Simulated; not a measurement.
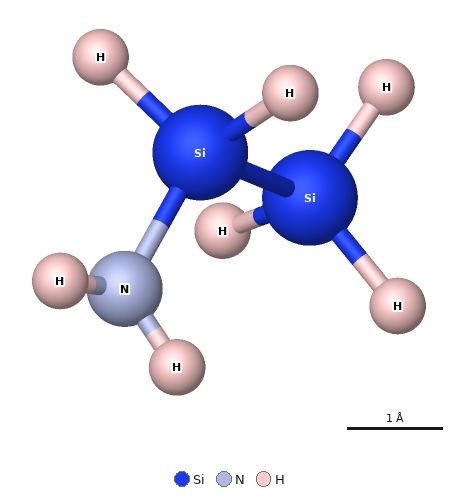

Fig. 1: The input geometry (ball-and-stick view, seen at a tilt). Bond lengths as drawn: H–N 1.01 Å, H–Si 1.49 to 1.50 Å, N–Si 1.75 Å and Si–Si 2.35 Å.

Molecular dynamics, with input and output: Si2NH7 (part 1 of 3)

- system: Si2NH7
- method: RKS B3LYP/6-31G*

It belongs to a series of runs on one base structure; here: dynamics from the start.

**The input**
```yaml
crystal:
  periodic: [false, false, false]
  atoms:
    - { symbol: Si, position_ang: [-0.02954, 0.066001, 0.096072] }
    - { symbol: "N", position_ang: [0.025783, -0.265151, 1.808712] }
    - { symbol: H, position_ang: [-0.848344, -0.443046, 2.292009] }
    - { symbol: H, position_ang: [0.627802, 0.308438, 2.389064] }
    - { symbol: Si, position_ang: [2.15685, -0.003519, -0.764072] }
    - { symbol: H, position_ang: [2.739464, -1.371099, -0.673682] }
    - { symbol: H, position_ang: [2.164625, 0.412932, -2.195952] }
    - { symbol: H, position_ang: [3.053632, 0.926351, -0.016478] }
    - { symbol: H, position_ang: [-0.651682, 1.370445, -0.306287] }
    - { symbol: H, position_ang: [-0.86139, -1.001352, -0.525687] }
basis:
  gaussian: { orbitals: "6-31G*" }
hamiltonian:
  xc: b3lyp
md:
  timestep: 0.5
  n_steps: 166
  ensemble: nve
  temperature: 400.0
  initial_velocities: maxwell_boltzmann
  seed: 65768
```

Machine: 1 thread of Intel Xeon (Granite Rapids), 32 GiB of memory available, shared host.

Launch command:
```bash
dft run input.yaml --threads 1 --pin off --max-ram 2048MiB --backend cpu --events-out ev --progress --plain --runs-dir out
```

**Log**
```
Engine: dft, x86_64-unknown-linux-gnu
Functional definition: B3LYP
  parameter a0 = 0.2
  parameter ax = 0.72
  parameter ac = 0.81
  exchange = (1 - a0 - ax)*slater_x + ax*b88_x + a0*exact_x
  correlation = (1 - ac)*vwn_rpa_c + ac*lyp_c
744 factors; integrals over basis functions are off by at most 7.1e-4 eV
mean field evaluation 1: about -17354.2268 eV, gradient 5.3e1 eV
mean field evaluation 2: about -17344.8446 eV, gradient 8.0e1 eV
mean field evaluation 4: about -17359.7387 eV, gradient 1.4e0 eV
mean field evaluation 8: about -17359.7568 eV, gradient 1.4e-2 eV
mean field -17359.75678082 eV, -637.9592948292 hartree, gradient 1.4e-5 eV, S^2 0.000000; 0 other end points of the search recorded, 0 dependent functions left out
the calculation of the forces begins
reference -17359.75702996 eV, -637.9593039850 hartree; 21, 21 occupied and 46, 46 virtual orbitals, 744 factors
md step     0: t =     0.00 fs  T =   400.0 K  F+E_penalty+E_count = -17359.75678082 eV  E_kin = 0.413632 eV  conserved = -17359.34314882 eV  (24 SCF iters)
these checks for a lower state are left out or cut short: starts, cluster_reference, orbital_swaps, neighbouring_geometries, increment
744 factors; integrals over basis functions are off by at most 7.3e-4 eV
mean field evaluation 16: about -17359.7361 eV, gradient 7.1e-1 eV
mean field -17359.74878680 eV, -637.9590010546 hartree, gradient 8.3e-5 eV, S^2 0.000000; 0 other end points of the search recorded, 0 dependent functions left out
the calculation of the forces begins
reference -17359.74903637 eV, -637.9590102261 hartree; 21, 21 occupied and 46, 46 virtual orbitals, 744 factors
md step     1: t =     0.50 fs  T =   392.4 K  F+E_penalty+E_count = -17359.74878680 eV  E_kin = 0.405757 eV  conserved = -17359.34303005 eV  (24 SCF iters)
[... from here on the SCF iterations and repeated set-up lines of each step are left out, up to the last step ...]
md step     2: t =     1.00 fs  T =   371.4 K  F+E_penalty+E_count = -17359.72678458 eV  E_kin = 0.384011 eV  conserved = -17359.34277406 eV  (24 SCF iters)
md step     3: t =     1.50 fs  T =   340.6 K  F+E_penalty+E_count = -17359.69468151 eV  E_kin = 0.352232 eV  conserved = -17359.34244988 eV  (24 SCF iters)
md step     4: t =     2.00 fs  T =   305.0 K  F+E_penalty+E_count = -17359.65748528 eV  E_kin = 0.315348 eV  conserved = -17359.34213698 eV  (23 SCF iters)
md step     5: t =     2.50 fs  T =   269.0 K  F+E_penalty+E_count = -17359.62007353 eV  E_kin = 0.278176 eV  conserved = -17359.34189710 eV  (21 SCF iters)
md step     6: t =     3.00 fs  T =   236.4 K  F+E_penalty+E_count = -17359.58621809 eV  E_kin = 0.244460 eV  conserved = -17359.34175791 eV  (21 SCF iters)
md step     7: t =     3.50 fs  T =   209.3 K  F+E_penalty+E_count = -17359.55814383 eV  E_kin = 0.216434 eV  conserved = -17359.34170961 eV  (21 SCF iters)
md step     8: t =     4.00 fs  T =   188.5 K  F+E_penalty+E_count = -17359.53665647 eV  E_kin = 0.194936 eV  conserved = -17359.34172035 eV  (21 SCF iters)
md step     9: t =     4.50 fs  T =   173.9 K  F+E_penalty+E_count = -17359.52161594 eV  E_kin = 0.179858 eV  conserved = -17359.34175759 eV  (21 SCF iters)
md step    10: t =     5.00 fs  T =   165.0 K  F+E_penalty+E_count = -17359.51243733 eV  E_kin = 0.170634 eV  conserved = -17359.34180342 eV  (21 SCF iters)
md step    11: t =     5.50 fs  T =   161.0 K  F+E_penalty+E_count = -17359.50837838 eV  E_kin = 0.166520 eV  conserved = -17359.34185855 eV  (21 SCF iters)
md step    12: t =     6.00 fs  T =   161.1 K  F+E_penalty+E_count = -17359.50853675 eV  E_kin = 0.166599 eV  conserved = -17359.34193795 eV  (21 SCF iters)
md step    13: t =     6.50 fs  T =   164.0 K  F+E_penalty+E_count = -17359.51163345 eV  E_kin = 0.169576 eV  conserved = -17359.34205789 eV  (23 SCF iters)
md step    14: t =     7.00 fs  T =   167.8 K  F+E_penalty+E_count = -17359.51577707 eV  E_kin = 0.173556 eV  conserved = -17359.34222127 eV  (22 SCF iters)
md step    15: t =     7.50 fs  T =   170.2 K  F+E_penalty+E_count = -17359.51843905 eV  E_kin = 0.176032 eV  conserved = -17359.34240666 eV  (22 SCF iters)
md step    16: t =     8.00 fs  T =   168.5 K  F+E_penalty+E_count = -17359.51680826 eV  E_kin = 0.174241 eV  conserved = -17359.34256684 eV  (22 SCF iters)
md step    17: t =     8.50 fs  T =   160.4 K  F+E_penalty+E_count = -17359.50853518 eV  E_kin = 0.165894 eV  conserved = -17359.34264070 eV  (22 SCF iters)
md step    18: t =     9.00 fs  T =   145.2 K  F+E_penalty+E_count = -17359.49267486 eV  E_kin = 0.150099 eV  conserved = -17359.34257555 eV  (22 SCF iters)
md step    19: t =     9.50 fs  T =   123.9 K  F+E_penalty+E_count = -17359.47048092 eV  E_kin = 0.128129 eV  conserved = -17359.34235217 eV  (22 SCF iters)
md step    20: t =    10.00 fs  T =   100.2 K  F+E_penalty+E_count = -17359.44566016 eV  E_kin = 0.103656 eV  conserved = -17359.34200446 eV  (22 SCF iters)
md step    21: t =    10.50 fs  T =    79.5 K  F+E_penalty+E_count = -17359.42380485 eV  E_kin = 0.082185 eV  conserved = -17359.34161995 eV  (25 SCF iters)
md step    22: t =    11.00 fs  T =    67.4 K  F+E_penalty+E_count = -17359.41100486 eV  E_kin = 0.069688 eV  conserved = -17359.34131711 eV  (23 SCF iters)
md step    23: t =    11.50 fs  T =    68.5 K  F+E_penalty+E_count = -17359.41201550 eV  E_kin = 0.070816 eV  conserved = -17359.34119998 eV  (21 SCF iters)
md step    24: t =    12.00 fs  T =    84.5 K  F+E_penalty+E_count = -17359.42866475 eV  E_kin = 0.087352 eV  conserved = -17359.34131321 eV  (21 SCF iters)
md step    25: t =    12.50 fs  T =   113.7 K  F+E_penalty+E_count = -17359.45917485 eV  E_kin = 0.117553 eV  conserved = -17359.34162210 eV  (21 SCF iters)
md step    26: t =    13.00 fs  T =   151.5 K  F+E_penalty+E_count = -17359.49869427 eV  E_kin = 0.156665 eV  conserved = -17359.34202934 eV  (21 SCF iters)
md step    27: t =    13.50 fs  T =   191.8 K  F+E_penalty+E_count = -17359.54078566 eV  E_kin = 0.198368 eV  conserved = -17359.34241813 eV  (21 SCF iters)
md step    28: t =    14.00 fs  T =   228.7 K  F+E_penalty+E_count = -17359.57922763 eV  E_kin = 0.236531 eV  conserved = -17359.34269656 eV  (21 SCF iters)
md step    29: t =    14.50 fs  T =   257.9 K  F+E_penalty+E_count = -17359.60946031 eV  E_kin = 0.266639 eV  conserved = -17359.34282159 eV  (24 SCF iters)
md step    30: t =    15.00 fs  T =   277.0 K  F+E_penalty+E_count = -17359.62928076 eV  E_kin = 0.286478 eV  conserved = -17359.34280239 eV  (24 SCF iters)
md step    31: t =    15.50 fs  T =   286.3 K  F+E_penalty+E_count = -17359.63874280 eV  E_kin = 0.296060 eV  conserved = -17359.34268326 eV  (24 SCF iters)
md step    32: t =    16.00 fs  T =   287.2 K  F+E_penalty+E_count = -17359.63950172 eV  E_kin = 0.296983 eV  conserved = -17359.34251900 eV  (21 SCF iters)
md step    33: t =    16.50 fs  T =   282.0 K  F+E_penalty+E_count = -17359.63396778 eV  E_kin = 0.291612 eV  conserved = -17359.34235615 eV  (21 SCF iters)
md step    34: t =    17.00 fs  T =   273.1 K  F+E_penalty+E_count = -17359.62459054 eV  E_kin = 0.282371 eV  conserved = -17359.34221926 eV  (21 SCF iters)
md step    35: t =    17.50 fs  T =   262.4 K  F+E_penalty+E_count = -17359.61346947 eV  E_kin = 0.271359 eV  conserved = -17359.34211091 eV  (21 SCF iters)
md step    36: t =    18.00 fs  T =   251.7 K  F+E_penalty+E_count = -17359.60229835 eV  E_kin = 0.260277 eV  conserved = -17359.34202131 eV  (21 SCF iters)
md step    37: t =    18.50 fs  T =   242.3 K  F+E_penalty+E_count = -17359.59250593 eV  E_kin = 0.250566 eV  conserved = -17359.34193996 eV  (21 SCF iters)
md step    38: t =    19.00 fs  T =   235.5 K  F+E_penalty+E_count = -17359.58539713 eV  E_kin = 0.243529 eV  conserved = -17359.34186802 eV  (22 SCF iters)
md step    39: t =    19.50 fs  T =   232.4 K  F+E_penalty+E_count = -17359.58211697 eV  E_kin = 0.240294 eV  conserved = -17359.34182314 eV  (21 SCF iters)
md step    40: t =    20.00 fs  T =   233.6 K  F+E_penalty+E_count = -17359.58336812 eV  E_kin = 0.241534 eV  conserved = -17359.34183392 eV  (21 SCF iters)
md step    41: t =    20.50 fs  T =   238.9 K  F+E_penalty+E_count = -17359.58897054 eV  E_kin = 0.247046 eV  conserved = -17359.34192431 eV  (21 SCF iters)
md step    42: t =    21.00 fs  T =   247.0 K  F+E_penalty+E_count = -17359.59749981 eV  E_kin = 0.255404 eV  conserved = -17359.34209609 eV  (21 SCF iters)
md step    43: t =    21.50 fs  T =   255.3 K  F+E_penalty+E_count = -17359.60627290 eV  E_kin = 0.263952 eV  conserved = -17359.34232045 eV  (21 SCF iters)
md step    44: t =    22.00 fs  T =   260.4 K  F+E_penalty+E_count = -17359.61181285 eV  E_kin = 0.269269 eV  conserved = -17359.34254360 eV  (22 SCF iters)
md step    45: t =    22.50 fs  T =   259.2 K  F+E_penalty+E_count = -17359.61069553 eV  E_kin = 0.267989 eV  conserved = -17359.34270613 eV  (24 SCF iters)
md step    46: t =    23.00 fs  T =   249.2 K  F+E_penalty+E_count = -17359.60049399 eV  E_kin = 0.257735 eV  conserved = -17359.34275940 eV  (24 SCF iters)
md step    47: t =    23.50 fs  T =   230.0 K  F+E_penalty+E_count = -17359.58052721 eV  E_kin = 0.237845 eV  conserved = -17359.34268194 eV  (24 SCF iters)
md step    48: t =    24.00 fs  T =   202.8 K  F+E_penalty+E_count = -17359.55219467 eV  E_kin = 0.209713 eV  conserved = -17359.34248176 eV  (22 SCF iters)
md step    49: t =    24.50 fs  T =   170.8 K  F+E_penalty+E_count = -17359.51882938 eV  E_kin = 0.176634 eV  conserved = -17359.34219522 eV  (22 SCF iters)
md step    50: t =    25.00 fs  T =   138.5 K  F+E_penalty+E_count = -17359.48509946 eV  E_kin = 0.143219 eV  conserved = -17359.34188008 eV  (21 SCF iters)
md step    51: t =    25.50 fs  T =   110.7 K  F+E_penalty+E_count = -17359.45607883 eV  E_kin = 0.114476 eV  conserved = -17359.34160263 eV  (23 SCF iters)
md step    52: t =    26.00 fs  T =    91.6 K  F+E_penalty+E_count = -17359.43618786 eV  E_kin = 0.094763 eV  conserved = -17359.34142437 eV  (22 SCF iters)
md step    53: t =    26.50 fs  T =    84.0 K  F+E_penalty+E_count = -17359.42824766 eV  E_kin = 0.086864 eV  conserved = -17359.34138338 eV  (21 SCF iters)
md step    54: t =    27.00 fs  T =    88.4 K  F+E_penalty+E_count = -17359.43291066 eV  E_kin = 0.091429 eV  conserved = -17359.34148181 eV  (21 SCF iters)
md step    55: t =    27.50 fs  T =   103.4 K  F+E_penalty+E_count = -17359.44864512 eV  E_kin = 0.106960 eV  conserved = -17359.34168529 eV  (22 SCF iters)
md step    56: t =    28.00 fs  T =   126.0 K  F+E_penalty+E_count = -17359.47227388 eV  E_kin = 0.130338 eV  conserved = -17359.34193588 eV  (21 SCF iters)
md step    57: t =    28.50 fs  T =   152.5 K  F+E_penalty+E_count = -17359.49985300 eV  E_kin = 0.157676 eV  conserved = -17359.34217695 eV  (21 SCF iters)
md step    58: t =    29.00 fs  T =   179.1 K  F+E_penalty+E_count = -17359.52753238 eV  E_kin = 0.185159 eV  conserved = -17359.34237305 eV  (21 SCF iters)
md step    59: t =    29.50 fs  T =   202.7 K  F+E_penalty+E_count = -17359.55210737 eV  E_kin = 0.209594 eV  conserved = -17359.34251326 eV  (21 SCF iters)
md step    60: t =    30.00 fs  T =   221.1 K  F+E_penalty+E_count = -17359.57120858 eV  E_kin = 0.228609 eV  conserved = -17359.34259975 eV  (21 SCF iters)
md step    61: t =    30.50 fs  T =   232.7 K  F+E_penalty+E_count = -17359.58330625 eV  E_kin = 0.240675 eV  conserved = -17359.34263096 eV  (21 SCF iters)
md step    62: t =    31.00 fs  T =   237.1 K  F+E_penalty+E_count = -17359.58775968 eV  E_kin = 0.245162 eV  conserved = -17359.34259746 eV  (21 SCF iters)
md step    63: t =    31.50 fs  T =   234.5 K  F+E_penalty+E_count = -17359.58497721 eV  E_kin = 0.242487 eV  conserved = -17359.34249024 eV  (21 SCF iters)
md step    64: t =    32.00 fs  T =   226.5 K  F+E_penalty+E_count = -17359.57655748 eV  E_kin = 0.234244 eV  conserved = -17359.34231393 eV  (21 SCF iters)
md step    65: t =    32.50 fs  T =   215.8 K  F+E_penalty+E_count = -17359.56520963 eV  E_kin = 0.223115 eV  conserved = -17359.34209442 eV  (21 SCF iters)
md step    66: t =    33.00 fs  T =   205.5 K  F+E_penalty+E_count = -17359.55433908 eV  E_kin = 0.212462 eV  conserved = -17359.34187750 eV  (21 SCF iters)
md step    67: t =    33.50 fs  T =   198.8 K  F+E_penalty+E_count = -17359.54733957 eV  E_kin = 0.205626 eV  conserved = -17359.34171307 eV  (21 SCF iters)
md step    68: t =    34.00 fs  T =   198.4 K  F+E_penalty+E_count = -17359.54679040 eV  E_kin = 0.205147 eV  conserved = -17359.34164303 eV  (25 SCF iters)
md step    69: t =    34.50 fs  T =   205.1 K  F+E_penalty+E_count = -17359.55379340 eV  E_kin = 0.212107 eV  conserved = -17359.34168593 eV  (21 SCF iters)
md step    70: t =    35.00 fs  T =   218.4 K  F+E_penalty+E_count = -17359.56767225 eV  E_kin = 0.225841 eV  conserved = -17359.34183161 eV  (21 SCF iters)
md step    71: t =    35.50 fs  T =   236.0 K  F+E_penalty+E_count = -17359.58612822 eV  E_kin = 0.244083 eV  conserved = -17359.34204483 eV  (21 SCF iters)
md step    72: t =    36.00 fs  T =   254.8 K  F+E_penalty+E_count = -17359.60579598 eV  E_kin = 0.263519 eV  conserved = -17359.34227708 eV  (21 SCF iters)
md step    73: t =    36.50 fs  T =   271.3 K  F+E_penalty+E_count = -17359.62301591 eV  E_kin = 0.280535 eV  conserved = -17359.34248109 eV  (23 SCF iters)
md step    74: t =    37.00 fs  T =   282.3 K  F+E_penalty+E_count = -17359.63459174 eV  E_kin = 0.291969 eV  conserved = -17359.34262235 eV  (23 SCF iters)
md step    75: t =    37.50 fs  T =   285.9 K  F+E_penalty+E_count = -17359.63833779 eV  E_kin = 0.295649 eV  conserved = -17359.34268832 eV  (22 SCF iters)
md step    76: t =    38.00 fs  T =   281.0 K  F+E_penalty+E_count = -17359.63329655 eV  E_kin = 0.290612 eV  conserved = -17359.34268435 eV  (22 SCF iters)
md step    77: t =    38.50 fs  T =   267.9 K  F+E_penalty+E_count = -17359.61965310 eV  E_kin = 0.277027 eV  conserved = -17359.34262658 eV  (21 SCF iters)
md step    78: t =    39.00 fs  T =   247.5 K  F+E_penalty+E_count = -17359.59848452 eV  E_kin = 0.255958 eV  conserved = -17359.34252635 eV  (22 SCF iters)
md step    79: t =    39.50 fs  T =   221.6 K  F+E_penalty+E_count = -17359.57156217 eV  E_kin = 0.229178 eV  conserved = -17359.34238434 eV  (21 SCF iters)
md step    80: t =    40.00 fs  T =   192.6 K  F+E_penalty+E_count = -17359.54131892 eV  E_kin = 0.199125 eV  conserved = -17359.34219396 eV  (21 SCF iters)
md step    81: t =    40.50 fs  T =   163.4 K  F+E_penalty+E_count = -17359.51090140 eV  E_kin = 0.168939 eV  conserved = -17359.34196247 eV  (21 SCF iters)
md step    82: t =    41.00 fs  T =   137.6 K  F+E_penalty+E_count = -17359.48403415 eV  E_kin = 0.142311 eV  conserved = -17359.34172275 eV  (21 SCF iters)
md step    83: t =    41.50 fs  T =   118.9 K  F+E_penalty+E_count = -17359.46449410 eV  E_kin = 0.122960 eV  conserved = -17359.34153393 eV  (21 SCF iters)
md step    84: t =    42.00 fs  T =   110.0 K  F+E_penalty+E_count = -17359.45522661 eV  E_kin = 0.113771 eV  conserved = -17359.34145589 eV  (21 SCF iters)
md step    85: t =    42.50 fs  T =   112.1 K  F+E_penalty+E_count = -17359.45743799 eV  E_kin = 0.115915 eV  conserved = -17359.34152271 eV  (21 SCF iters)
md step    86: t =    43.00 fs  T =   124.1 K  F+E_penalty+E_count = -17359.47006833 eV  E_kin = 0.128342 eV  conserved = -17359.34172634 eV  (21 SCF iters)
md step    87: t =    43.50 fs  T =   143.0 K  F+E_penalty+E_count = -17359.48989966 eV  E_kin = 0.147881 eV  conserved = -17359.34201859 eV  (21 SCF iters)
md step    88: t =    44.00 fs  T =   164.4 K  F+E_penalty+E_count = -17359.51228259 eV  E_kin = 0.169954 eV  conserved = -17359.34232817 eV  (21 SCF iters)
md step    89: t =    44.50 fs  T =   183.4 K  F+E_penalty+E_count = -17359.53224213 eV  E_kin = 0.189661 eV  conserved = -17359.34258109 eV  (21 SCF iters)
md step    90: t =    45.00 fs  T =   196.2 K  F+E_penalty+E_count = -17359.54564292 eV  E_kin = 0.202923 eV  conserved = -17359.34272029 eV  (21 SCF iters)
md step    91: t =    45.50 fs  T =   200.6 K  F+E_penalty+E_count = -17359.55011922 eV  E_kin = 0.207404 eV  conserved = -17359.34271557 eV  (23 SCF iters)
md step    92: t =    46.00 fs  T =   196.3 K  F+E_penalty+E_count = -17359.54557679 eV  E_kin = 0.203007 eV  conserved = -17359.34256949 eV  (25 SCF iters)
md step    93: t =    46.50 fs  T =   185.5 K  F+E_penalty+E_count = -17359.53416571 eV  E_kin = 0.191846 eV  conserved = -17359.34231955 eV  (21 SCF iters)
md step    94: t =    47.00 fs  T =   171.8 K  F+E_penalty+E_count = -17359.51970932 eV  E_kin = 0.177681 eV  conserved = -17359.34202868 eV  (21 SCF iters)
```

Time and hardware: the B3LYP/6-31G* dynamics run behind this (10 atoms in its input) took 4.1 min of wall time on one thread of Intel Xeon 6975P-C (Granite Rapids). The machine was shared, so the time is rough. The program was a development build.
